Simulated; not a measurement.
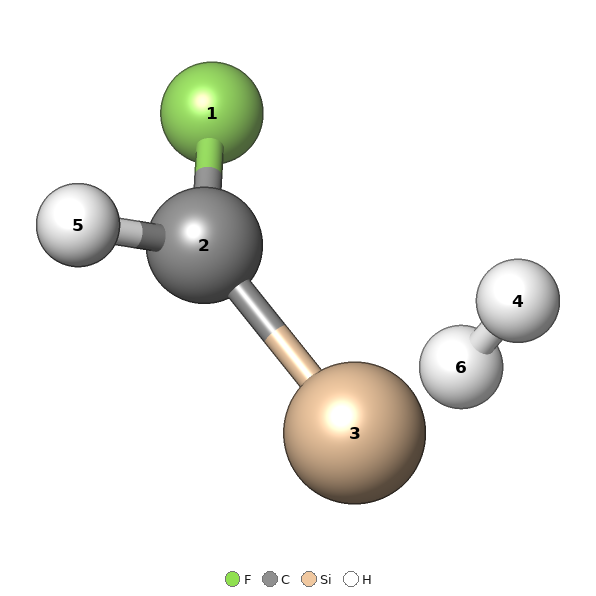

The geometry was computed by an optimisation with PBE0-D4/def2-TZVP. No frequency run is at hand to confirm it as a minimum.

Give these bond angles: F1–C2–Si3, F1–C2–H5, Si3–C2–H5.

```json
{"angle": "F1–C2–Si3", "degrees": "132.2"}
{"angle": "F1–C2–H5", "degrees": "109.9"}
{"angle": "Si3–C2–H5", "degrees": "118.0"}
```

The PBE0-D4/def2-TZVP run behind this (6 atoms in its input) took 1.8 min on 2 threads of Arm Neoverse V2. The host was shared with other jobs. The program was a development build.
